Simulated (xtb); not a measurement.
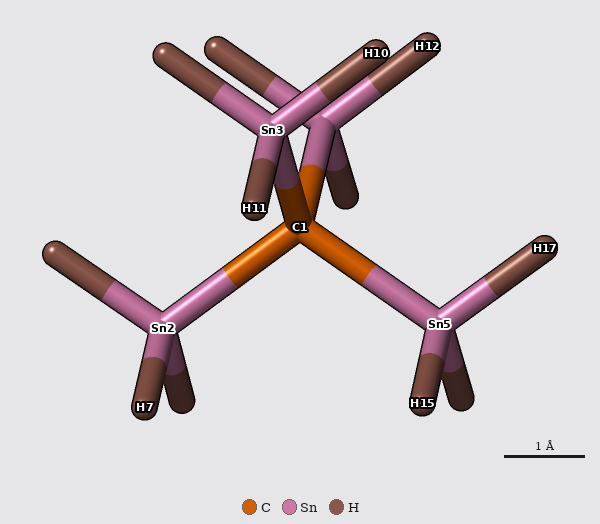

Fig. 1: The input geometry (stick view, seen at a tilt; atoms are numbered from 1 in the order of the input). Sticks mark near contacts. Bond lengths as drawn: C–Sn 2.18 Å and H–Sn 1.66 Å.

## CH12Sn4: calculation of the molecule and its ions

The run: calculation of the molecule and its ions of CH12Sn4 (C(SnH3)4). Method and program: GFN1-xTB (xtb 6.7.1).

The geometry was optimised with GFN2-xTB.

### Input (input.xyz)
```
17
start
C      0.00002200    -0.00002500    -0.00003400
Sn    -0.27274600    -1.76816700     1.23800300
Sn     1.30809000     1.40583900     1.02267300
Sn    -1.92994700     0.93658100    -0.36247400
Sn     0.89458300    -0.57444000    -1.89825000
H     -0.93839700    -1.34054600     2.69317100
H      1.18872600    -2.49936200     1.50783300
H     -1.28044900    -2.84060700     0.47795000
H      0.63929500     1.84724800     2.47227000
H      1.52007500     2.75956600     0.09210400
H      2.78326000     0.70578100     1.30022600
H     -1.73364900     2.29159700    -1.29454200
H     -2.62831000     1.36802900     1.07607200
H     -2.93076500    -0.12083100    -1.15220500
H      2.36510200    -1.29003700    -1.63577500
H     -0.09328600    -1.64471400    -2.68694000
H      1.10837700     0.76408900    -2.85007400
```

Run on 1 thread of Intel Xeon @ 2.70GHz, 189 GiB of memory available, shared host.

Command:
```bash
xtb input.xyz --vipea --acc 0.001 | tee xtb.out
```

### Log
```
* xtb version 6.7.1
   ID    Z sym.   atoms
    1    6 C      1
    2   50 Sn     2-5
    3    1 H      6-17

           -------------------------------------------------
          |                Calculation Setup                |
           -------------------------------------------------

          program call               : xtb input.xyz --vipea --acc 0.001
          coordinate file            : input.xyz
          omp threads                :                     1

molecular fragmentation (1/2 indicates fragments):
11111122122122122
# atoms in fragment 1/2:     9     8
 fragment masses (1/2) :      490.88        8.06
CMA distance (Bohr)    :   0.652
constraining FC (au)   :  0.0500

           -------------------------------------------------
          |                 G F N 1 - x T B                 |
           -------------------------------------------------

      * Hamiltonian:
        H0-scaling (s, p, d)           1.850000    2.250000    2.000000
        zeta-weighting                 0.000000
      * Dispersion:
        s8                             2.400000
        a1                             0.630000
        a2                             5.000000
        s9                             0.000000
      * Repulsion:
        kExp                           1.500000
        rExp                           1.000000
      * Coulomb:
        alpha                          2.000000
        third order                    atomic
        anisotropic                    false
      * Halogen bond correction:
        rad-scale                      1.300000
        damping                        0.440000

          ...................................................
          :                      SETUP                      :
          :.................................................:
          :  # basis functions                  68          :
          :  # atomic orbitals                  64          :
          :  # shells                           38          :
          :  # electrons                        32          :
          :  # halogen bonds                     0          :
          :  max. iterations                   250          :
          :  Hamiltonian                  GFN1-xTB          :
          :  restarted?                      false          :
          :  GBSA solvation                  false          :
          :  PC potential                    false          :
          :  electronic temp.          300.0000000     K    :
          :  accuracy                    0.0010000          :
          :  -> integral cutoff          0.5500000E+02      :
          :  -> integral neglect         0.1000000E-10      :
          :  -> SCF convergence          0.1000000E-08 Eh   :
          :  -> wf. convergence          0.2000000E-07 e    :
          :  Broyden damping             0.4000000          :
          :  net charge                          0          :
          :  unpaired electrons                  0          :
          ...................................................

 iter      E             dE          RMSdq      gap      omega  full diag
   1    -18.5163847 -0.185164E+02  0.302E+00    5.55       0.0  T
   2    -18.5389676 -0.225829E-01  0.238E+00    5.75       1.0  T
   3    -18.5462810 -0.731343E-02  0.110E+00    5.62       1.0  T
   4    -18.5521698 -0.588881E-02  0.653E-02    5.67       1.0  T
   5    -18.5522171 -0.473162E-04  0.729E-03    5.66       3.3  T
   6    -18.5522182 -0.106783E-05  0.525E-04    5.66      46.2  T
   7    -18.5522182 -0.166658E-09  0.317E-05    5.66     764.0  T
   8    -18.5522182 -0.212879E-10  0.928E-07    5.66   26132.7  T
   9    -18.5522182  0.142109E-13  0.237E-07    5.66  100000.0  T
  10    -18.5522182 -0.177636E-13  0.283E-08    5.66  100000.0  T
  11    -18.5522182 -0.710543E-14  0.254E-09    5.66  100000.0  T

   *** convergence criteria satisfied after 11 iterations ***

         #    Occupation            Energy/Eh            Energy/eV
      -------------------------------------------------------------
         1        2.0000           -0.9264462             -25.2099
       ...           ...                  ...                  ...
        10        2.0000           -0.4717750             -12.8377
        11        2.0000           -0.4629975             -12.5988
        12        2.0000           -0.4629967             -12.5988
        13        2.0000           -0.4629847             -12.5985
        14        2.0000           -0.4179743             -11.3737
        15        2.0000           -0.4179664             -11.3734
        16        2.0000           -0.4179651             -11.3734 (HOMO)
        17                         -0.2098404              -5.7100 (LUMO)
        18                         -0.1883589              -5.1255
        19                         -0.1883459              -5.1252
        20                         -0.1614241              -4.3926
        21                         -0.1614218              -4.3925
       ...                                ...                  ...
        64                          1.6712917              45.4782
      -------------------------------------------------------------
                  HL-Gap            0.2081247 Eh            5.6634 eV
             Fermi-level           -0.3139027 Eh           -8.5417 eV

 SCC (total)                   0 d,  0 h,  0 min,  0.035 sec
 SCC setup                      ...        0 min,  0.000 sec (  0.398%)
 Dispersion                     ...        0 min,  0.000 sec (  0.186%)
 classical contributions        ...        0 min,  0.000 sec (  0.080%)
 integral evaluation            ...        0 min,  0.009 sec ( 26.766%)
 iterations                     ...        0 min,  0.009 sec ( 25.565%)
 molecular gradient             ...        0 min,  0.016 sec ( 46.043%)
 printout                       ...        0 min,  0.000 sec (  0.913%)

         :::::::::::::::::::::::::::::::::::::::::::::::::::::
         ::                     SUMMARY                     ::
         :::::::::::::::::::::::::::::::::::::::::::::::::::::
         :: total energy             -18.483271139093 Eh    ::
         :: gradient norm              0.062025577033 Eh/a0 ::
         :: HOMO-LUMO gap              5.663361721299 eV    ::
         ::.................................................::
         :: SCC energy               -18.552218202639 Eh    ::
         :: -> electrostatic           0.001001285707 Eh    ::
         :: repulsion energy           0.078068381117 Eh    ::
         :: dispersion energy         -0.009121317571 Eh    ::
         :: halogen bond corr.         0.000000000000 Eh    ::
         :: add. restraining           0.000000000000 Eh    ::
         :: total charge               0.000000000000 e     ::
         :::::::::::::::::::::::::::::::::::::::::::::::::::::

           -------------------------------------------------
          |        vertical delta SCC IP calculation        |
           -------------------------------------------------

 iter      E             dE          RMSdq      gap      omega  full diag
   1    -18.0217389 -0.180217E+02  0.111E+00    5.66       0.0  T
   2    -18.0359698 -0.142309E-01  0.990E-01    5.84       1.0  T
   3    -18.0514632 -0.154935E-01  0.360E-01    5.73       1.0  T
   4    -18.0515064 -0.431782E-04  0.753E-02    5.72       1.0  T
   5    -18.0515391 -0.326669E-04  0.208E-02    5.72       1.2  T
   6    -18.0515407 -0.163514E-05  0.128E-02    5.72       1.9  T
   7    -18.0515435 -0.275744E-05  0.767E-04    5.72      31.6  T
   8    -18.0515435 -0.126913E-07  0.224E-04    5.72     108.0  T
   9    -18.0515435 -0.116319E-08  0.229E-05    5.72    1060.9  T
  10    -18.0515435 -0.898126E-11  0.628E-07    5.72   38621.7  T
  11    -18.0515435 -0.355271E-14  0.717E-08    5.72  100000.0  T
  12    -18.0515435 -0.319744E-13  0.248E-08    5.72  100000.0  T
     SCC iter.                  ...        0 min,  0.010 sec
     gradient                   ...        0 min,  0.016 sec
------------------------------------------------------------------------
empirical IP shift (eV):    4.8455
delta SCC IP (eV):    8.7785
------------------------------------------------------------------------
           -------------------------------------------------
          |        vertical delta SCC EA calculation        |
           -------------------------------------------------

 iter      E             dE          RMSdq      gap      omega  full diag
   1    -18.6032521 -0.186033E+02  0.148E+00    0.68       0.0  T
   2    -18.6561785 -0.529263E-01  0.156E+00    0.27       1.0  T
   3    -18.6759051 -0.197266E-01  0.864E-01    0.43       1.0  T
   4    -18.6782968 -0.239175E-02  0.202E-01    0.55       1.0  T
   5    -18.6783075 -0.106773E-04  0.615E-02    0.53       1.0  T
   6    -18.6783405 -0.330121E-04  0.267E-02    0.55       1.0  T
   7    -18.6783431 -0.259604E-05  0.381E-03    0.54       6.4  T
   8    -18.6783434 -0.315604E-06  0.237E-04    0.54     102.5  T
   9    -18.6783434 -0.216684E-09  0.150E-04    0.54     161.2  T
  10    -18.6783434 -0.402363E-09  0.160E-05    0.54    1517.4  T
  11    -18.6783434 -0.471445E-11  0.551E-07    0.54   44007.7  T
  12    -18.6783434 -0.426326E-13  0.324E-07    0.54   74956.7  T
  13    -18.6783434 -0.248690E-13  0.130E-07    0.54  100000.0  T
  14    -18.6783434 -0.142109E-13  0.354E-09    0.54  100000.0  T
     SCC iter.                  ...        0 min,  0.009 sec
     gradient                   ...        0 min,  0.018 sec
------------------------------------------------------------------------
empirical EA shift (eV):    4.8455
delta SCC EA (eV):   -1.4135
------------------------------------------------------------------------
           -------------------------------------------------
          |                Property Printout                |
           -------------------------------------------------

    * Orbital Energies and Occupations

         #    Occupation            Energy/Eh            Energy/eV
      -------------------------------------------------------------
         1        2.0000           -0.7527343             -20.4829
       ...           ...                  ...                  ...
         5        2.0000           -0.3609254              -9.8213
         6        2.0000           -0.3238992              -8.8137
         7        2.0000           -0.3238840              -8.8133
         8        2.0000           -0.3238822              -8.8133
         9        2.0000           -0.3165231              -8.6130
        10        2.0000           -0.3164981              -8.6124
        11        2.0000           -0.3083548              -8.3908
        12        2.0000           -0.3083540              -8.3907
        13        2.0000           -0.3083428              -8.3904
        14        2.0000           -0.2503904              -6.8135
        15        2.0000           -0.2503809              -6.8132
        16        2.0000           -0.2503797              -6.8132
        17        1.0000           -0.0423293              -1.1518 (HOMO)
        18        0.0000           -0.0223532              -0.6083 (LUMO)
        19        0.0000           -0.0223402              -0.6079
        20                          0.0082010               0.2232
        21                          0.0082029               0.2232
        22                          0.0082156               0.2236
        23                          0.0383802               1.0444
        24                          0.0383827               1.0444
        25                          0.0383970               1.0448
        26                          0.0509990               1.3878
        27                          0.0653146               1.7773
        28                          0.0653692               1.7788
       ...                                ...                  ...
        64                          1.8334742              49.8914
      -------------------------------------------------------------
                  HL-Gap            0.0199761 Eh            0.5436 eV
             Fermi-level           -0.0895109 Eh           -2.4357 eV

  Mulliken/CM5 charges         n(s)   n(p)   n(d)
     1C    -0.12103 -0.14442   1.364  2.757  0.000
     2Sn   -0.08726 -0.24115   1.883  2.087  0.118
     3Sn   -0.08726 -0.24115   1.883  2.087  0.118
     4Sn   -0.08726 -0.24115   1.883  2.087  0.118
     5Sn   -0.08726 -0.24115   1.883  2.087  0.118
     6H    -0.04415  0.00909   1.044  0.000  0.000
     7H    -0.04416  0.00909   1.044  0.000  0.000
     8H    -0.04414  0.00911   1.044  0.000  0.000
     9H    -0.04417  0.00907   1.044  0.000  0.000
    10H    -0.04418  0.00906   1.044  0.000  0.000
    11H    -0.04417  0.00908   1.044  0.000  0.000
    12H    -0.04416  0.00909   1.044  0.000  0.000
    13H    -0.04417  0.00907   1.044  0.000  0.000
    14H    -0.04416  0.00908   1.044  0.000  0.000
    15H    -0.04414  0.00910   1.044  0.000  0.000
    16H    -0.04416  0.00909   1.044  0.000  0.000
    17H    -0.04417  0.00908   1.044  0.000  0.000

Wiberg/Mayer (AO) data.
largest (>0.10) Wiberg bond orders for each atom

 ---------------------------------------------------------------------------
     #   Z sym  total        # sym  WBO       # sym  WBO       # sym  WBO
 ---------------------------------------------------------------------------
     1   6 C    3.764 --     2 Sn   0.699     5 Sn   0.699     4 Sn   0.699
                             3 Sn   0.699
     2  50 Sn   3.087 --     6 H    0.756     7 H    0.756     8 H    0.756
                             1 C    0.699
     3  50 Sn   3.087 --     9 H    0.756    11 H    0.756    10 H    0.756
                             1 C    0.699
     4  50 Sn   3.087 --    14 H    0.756    12 H    0.756    13 H    0.756
                             1 C    0.699
     5  50 Sn   3.087 --    16 H    0.756    17 H    0.756    15 H    0.756
                             1 C    0.699
     6   1 H    1.007 --     2 Sn   0.756
     7   1 H    1.007 --     2 Sn   0.756
     8   1 H    1.007 --     2 Sn   0.756
     9   1 H    1.007 --     3 Sn   0.756
    10   1 H    1.007 --     3 Sn   0.756
    11   1 H    1.007 --     3 Sn   0.756
    12   1 H    1.007 --     4 Sn   0.756
    13   1 H    1.007 --     4 Sn   0.756
    14   1 H    1.007 --     4 Sn   0.756
    15   1 H    1.007 --     5 Sn   0.756
    16   1 H    1.007 --     5 Sn   0.756
    17   1 H    1.007 --     5 Sn   0.756
 ---------------------------------------------------------------------------

Topologies differ in total number of bonds
Writing topology from bond orders to xtbtopo.mol

 dipole moment from electron density (au)
     X       Y       Z
  -0.0001  -0.0008  -0.0001  total (Debye):    0.002

           -------------------------------------------------
          | TOTAL ENERGY              -18.609396357473 Eh   |
          | GRADIENT NORM               0.089506100048 Eh/α |
          | HOMO-LUMO GAP               0.543577520218 eV   |
           -------------------------------------------------

------------------------------------------------------------------------
------------------------------------------------------------------------
 total:
 *  cpu-time:     0 d,  0 h,  0 min,  0.116 sec
 * ratio c/w:     0.988 speedup
 SCF:
 *  cpu-time:     0 d,  0 h,  0 min,  0.103 sec
 * ratio c/w:     0.987 speedup
```

### Standard error
```
normal termination of xtb
```

### Summary

| quantity | value |
| --- | --- |
| outcome | converged |
| electrons treated | 32 |
| total energy | −18.483271 hartree |
| dispersion energy | −0.009121 hartree |
| basis functions | 68 |
| peak memory | 0.073 GiB |
